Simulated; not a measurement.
# C6H4F2 (1,2-difluorobenzene) at SVWN5/6-31G(d) (spherical functions)

Aim: the vertical ionisation energy of C6H4F2 (1,2-difluorobenzene) at SVWN5/6-31G* (spherical functions), from 2 runs. 

The results are computed with an electronic-structure code.

44 further runs of the same task are left out: 44 set aside as unsound or not needed. Runs told in other sessions of the task aren't counted.

## (1) The structure to begin with

The species is C6H4F2 (12 atoms), meant as a singlet with charge 0. SMILES: `Fc1ccccc1F`. Geometry: relaxed at PBE0-D4/def2-TZVP.

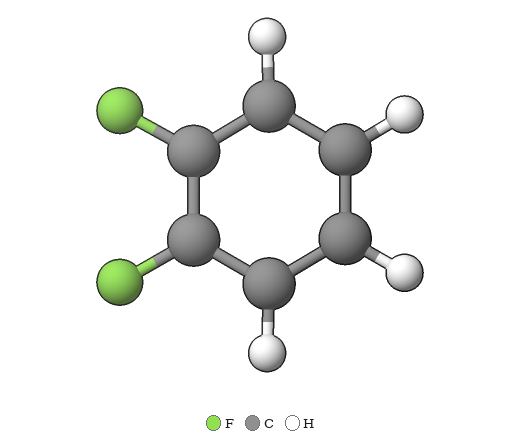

Viewed from a chosen angle; fluorine green, carbon grey, hydrogen white.

## (2) A single-point energy at SVWN5/6-31G(d) (spherical functions)

Input file run.yaml:

```yaml
crystal:
  periodic: [false, false, false]
  atoms:
    - symbol: F
      position_ang: [0.529800, -1.275780, 2.289700]
    - symbol: C
      position_ang: [0.281210, -0.624590, 1.154620]
    - symbol: C
      position_ang: [0.959140, 0.538320, 0.853380]
    - symbol: C
      position_ang: [0.682690, 1.198640, -0.335280]
    - symbol: C
      position_ang: [-0.266080, 0.692850, -1.210110]
    - symbol: C
      position_ang: [-0.945740, -0.477280, -0.903200]
    - symbol: C
      position_ang: [-0.667800, -1.130620, 0.279420]
    - symbol: F
      position_ang: [-1.307580, -2.255390, 0.595380]
    - symbol: H
      position_ang: [1.695040, 0.909930, 1.555870]
    - symbol: H
      position_ang: [1.213360, 2.111870, -0.574460]
    - symbol: H
      position_ang: [-0.482110, 1.207920, -2.137930]
    - symbol: H
      position_ang: [-1.691930, -0.895860, -1.567390]
basis:
  gaussian: {orbitals: 6-31G_st_-spherical.json}
hamiltonian: {xc: {name: SVWN5}}
accuracy: high
output: {orbitals: {seedname: orbitals}}
```

The basis set 6-31G* is read from a file made from the Basis Set Exchange's data (not shown).

The run is started by

```bash
$ dft run run.yaml --threads 1 --pin off --max-ram 3480MiB --events-out events.jsonl --progress --plain --runs-dir runs
```

Standard output:

```text
Warning: RAYON_NUM_THREADS=1 ignored (pool sized by the plan → 1); use --threads N
Functional definition: SVWN5
  name "SVWN5"
  exchange = slater_x
  correlation = vwn5_c
2911 factors; integrals over basis functions are off by at most 7.6e-9 eV
mean field evaluation 1: about -11618.7369 eV, gradient 6.0e1 eV
mean field evaluation 2: about -11604.3694 eV, gradient 9.4e1 eV
mean field evaluation 4: about -11627.9071 eV, gradient 7.1e0 eV
mean field evaluation 8: about -11628.0288 eV, gradient 1.9e-1 eV
mean field evaluation 16: about -11628.0289 eV, gradient 1.8e-5 eV
mean field -11628.02891319 eV, -427.3221807985 hartree, gradient 1.4e-8 eV, S^2 0.000000; 0 other end points of the search recorded, 0 dependent functions left out
reference -11628.02891538 eV, -427.3221808791 hartree; 29, 29 occupied and 91, 91 virtual orbitals, 2911 factors
Total energy: -11628.02891538 eV, -427.3221808791 hartree
```

Run time: 5.4 s. Hardware: 1 thread of Intel Xeon 6975P-C (Granite Rapids), shared host; peak memory 0.42 GiB.

## (3) The doublet cation

Input file job.yaml:

```yaml
crystal:
  periodic: [false, false, false]
  atoms:
    - {symbol: F, position_ang: [0.529800, -1.275780, 2.289700]}
    - {symbol: C, position_ang: [0.281210, -0.624590, 1.154620]}
    - {symbol: C, position_ang: [0.959140, 0.538320, 0.853380]}
    - {symbol: C, position_ang: [0.682690, 1.198640, -0.335280]}
    - {symbol: C, position_ang: [-0.266080, 0.692850, -1.210110]}
    - {symbol: C, position_ang: [-0.945740, -0.477280, -0.903200]}
    - {symbol: C, position_ang: [-0.667800, -1.130620, 0.279420]}
    - {symbol: F, position_ang: [-1.307580, -2.255390, 0.595380]}
    - {symbol: H, position_ang: [1.695040, 0.909930, 1.555870]}
    - {symbol: H, position_ang: [1.213360, 2.111870, -0.574460]}
    - {symbol: H, position_ang: [-0.482110, 1.207920, -2.137930]}
    - {symbol: H, position_ang: [-1.691930, -0.895860, -1.567390]}
basis:
  gaussian:
    orbitals: 6-31G_st_-spherical.json
total_charge: 1
magnetization:
  spin_polarized: true
  initial_magnetization: 1
hamiltonian:
  xc: {name: SVWN5}
accuracy: high
output: {orbitals: {seedname: orbitals}}
```

The basis set 6-31G* is read from a file made from the Basis Set Exchange's data (not shown).

The run is started by

```bash
$ dft run job.yaml --threads 1 --pin off --max-ram 3480MiB --events-out events.jsonl --progress --plain --runs-dir runs
```

Standard output:

```text
Warning: RAYON_NUM_THREADS=1 ignored (pool sized by the plan → 1); use --threads N
[... 4 set-up lines as earlier in the session ...]
2910 factors; integrals over basis functions are off by at most 7.6e-9 eV
mean field evaluation 1: about -11608.8222 eV, gradient 4.6e1 eV
mean field evaluation 2: about -11600.7921 eV, gradient 5.8e1 eV
mean field evaluation 4: about -11618.7513 eV, gradient 6.9e0 eV
mean field evaluation 8: about -11618.9861 eV, gradient 1.0e-1 eV
mean field evaluation 16: about -11618.9643 eV, gradient 2.1e-4 eV
mean field evaluation 32: about -11618.9088 eV, gradient 3.1e0 eV
mean field -11618.96432572 eV, -426.9890633534 hartree, gradient 5.8e-8 eV, S^2 0.752481; 3 other end points of the search recorded, 0 dependent functions left out
reference -11618.96432787 eV, -426.9890634325 hartree; 29, 28 occupied and 91, 92 virtual orbitals, 2910 factors
Total energy: -11618.96432787 eV, -426.9890634325 hartree
```

It took 8.4 s on 1 thread of Intel Xeon 6975P-C (Granite Rapids), shared host; peak memory 0.47 GiB.

## (4) Results

Level: SVWN5/6-31G* (spherical functions).

```
                                          quantity          value
                      singlet C6H4F2: total energy  -427.32218 Eh
                       singlet C6H4F2: HOMO energy       -5.93 eV
                       singlet C6H4F2: LUMO energy       -1.18 eV
                     singlet C6H4F2: HOMO–LUMO gap        4.75 eV
                      doublet cation: total energy  -426.98906 Eh
doublet cation: HOMO energy (highest over α and β)      -12.53 eV
 doublet cation: LUMO energy (lowest over α and β)      -12.20 eV
                              doublet cation: ⟨S²⟩          0.752
vertical ionisation energy (to the doublet cation)       9.065 eV
```

What this shows: The vertical ionisation energy comes to 9.06 eV (875 kJ/mol). The negative HOMO energy of the first species, 5.93 eV, lies 3.13 eV below that difference.
